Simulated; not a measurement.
P₂ (charge −1): single-point calculation

P₂ (diphosphorus), charge −1, multiplicity 2, computed with HSE06/def2-TZVPPD, UKS.

The geometry is that of the parent species in another charge or spin state.

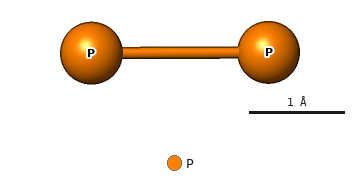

**Figure 1.** The input geometry (ball-and-stick view, seen at a tilt).

Input file:
```yaml
crystal:
  periodic: [false, false, false]
  atoms:
    - symbol: P
      position_ang: [0.000000, 0.000000, 0.000000]
    - symbol: P
      position_ang: [0.000000, 0.000000, 1.893400]
basis:
  gaussian:
    orbitals: def2-TZVPPD.json
total_charge: -1
magnetization:
  spin_polarized: true
  initial_magnetization: 1
hamiltonian:
  xc: hse06
accuracy: high
output:
  orbitals: {seedname: orbitals}
```

Run as:
```bash
dft run molecule.yaml --threads 1 --pin off --max-ram 3480MiB --events-out events.jsonl --progress --plain --runs-dir runs
```

Log:
```
Functional definition: HSE06
  name "HSE06"
  parameter a = 0.25
  parameter omega = 0.11/bohr
  exchange = pbe_x - a*pbe_x_sr(omega) + a*exact_x_sr(omega)
  correlation = pbe_c
1257 factors; integrals over basis functions are off by at most 3.3e-9 eV
94 factors; integrals over basis functions are off by at most 1.5e-9 eV
mean field evaluation 1: about -18570.3349 eV, gradient 4.2e0 eV
mean field evaluation 2: about -18570.4165 eV, gradient 2.3e0 eV
mean field evaluation 4: about -18570.4345 eV, gradient 8.3e-1 eV
mean field evaluation 8: about -18570.5489 eV, gradient 4.7e-2 eV
mean field evaluation 16: about -18570.5489 eV, gradient 7.6e-6 eV
mean field evaluation 32: about -18570.5489 eV, gradient 5.4e-7 eV
mean field -18570.54892342 eV, -682.4550853655 hartree, gradient 2.5e-8 eV, S^2 0.756905; 2 other end points of the search recorded, 0 dependent functions left out
reference -18570.54892580 eV, -682.4550854530 hartree; 16, 15 occupied and 80, 81 virtual orbitals, 1257 factors
Total energy: -18570.54892580 eV, -682.4550854530 hartree
```

Summary:

```csv
quantity,value
outcome,converged
total energy,−682.455085 hartree
basis functions,96
⟨S²⟩,0.757
SCF solution under orbital rotations,stable
HOMO (either spin),1.88 eV
LUMO (either spin),2.95 eV
hardware,"1 thread of Intel Xeon (Sapphire Rapids), 64 GiB of memory available, shared host"
wall time,7.8 s
peak memory,0.29 GiB
```
